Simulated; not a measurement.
**How methods differ on InF (SMILES [F][In])**

InF has 2 atoms, charge 0, and is taken as a singlet. As SMILES, `[F][In]`. The shape comes from GFN2-xTB, which is rough for such elements, and wasn't checked as a minimum.

```xyz
2

F     0.0000    0.0000    0.0000
In    0.0000    0.0000    2.0255
```

Each level gives the electronic atomisation energy (eV). The values are calculated. Electronic energies at fixed atoms, without zero-point motion or spin-orbit coupling.

```
          level                    kind  program  value (eV)  less FCI/STO-3G  CPU time (all runs)
      HF/STO-3G            Hartree–Fock  unnamed        2.97            -1.27               0.53 s
   SVWN5/STO-3G                     LDA  unnamed        7.14            +2.90                1.7 s
    BLYP/STO-3G                     GGA  unnamed        6.47            +2.23                3.2 s
     PBE/STO-3G                     GGA  unnamed        6.47            +2.23                3.1 s
   HSE06/STO-3G  range-separated hybrid  unnamed        5.56            +1.32                3.8 s
 wB97M-V/STO-3G  range-separated hybrid  unnamed        5.70            +1.46                 21 s
   wB97X/STO-3G  range-separated hybrid  unnamed        5.38            +1.14                8.9 s
CCSDT(Q)/STO-3G   coupled cluster or CI  unnamed        4.29            +0.05                2.8 s
     FCI/STO-3G      exact in the basis  unnamed        4.24             0.00                1.2 s
```

FCI/STO-3G is exact within its basis and frozen core, so for wave-function methods in that basis the difference is their error; functionals converge differently with the basis, so for them it is only a difference. All-electron rows without a relativistic Hamiltonian named are non-relativistic. The values span 2.97 to 7.14 eV. All rows use very small basis sets, so even the best lies far from the true value. In the correlated wave-function rows the outer d shell of In is correlated, in sets not made for it. Times are those of the runs behind each value, whatever else they computed, on shared processors: orders of magnitude only.

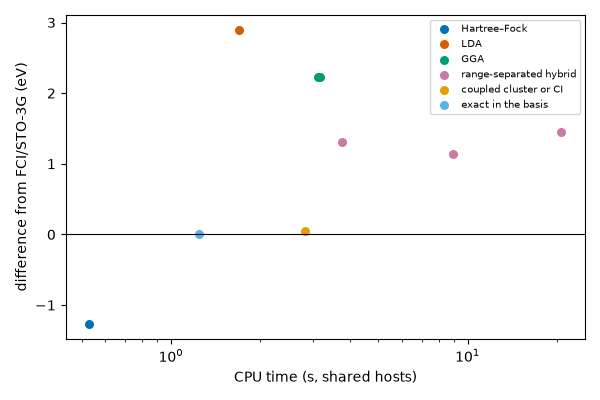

Difference from FCI/STO-3G against processor time, one point a level.

Timing: 27 timed runs behind this took 0.02 to 11 s of wall time each (median 0.88 s), on one thread of Arm Neoverse V2. Launch command of the longest: `dft run job.yaml --threads 1 --pin off --max-ram 2610MiB --events-out events.jsonl --progress --plain --runs-dir runs`. The hosts were shared with other jobs. The program was a development build.
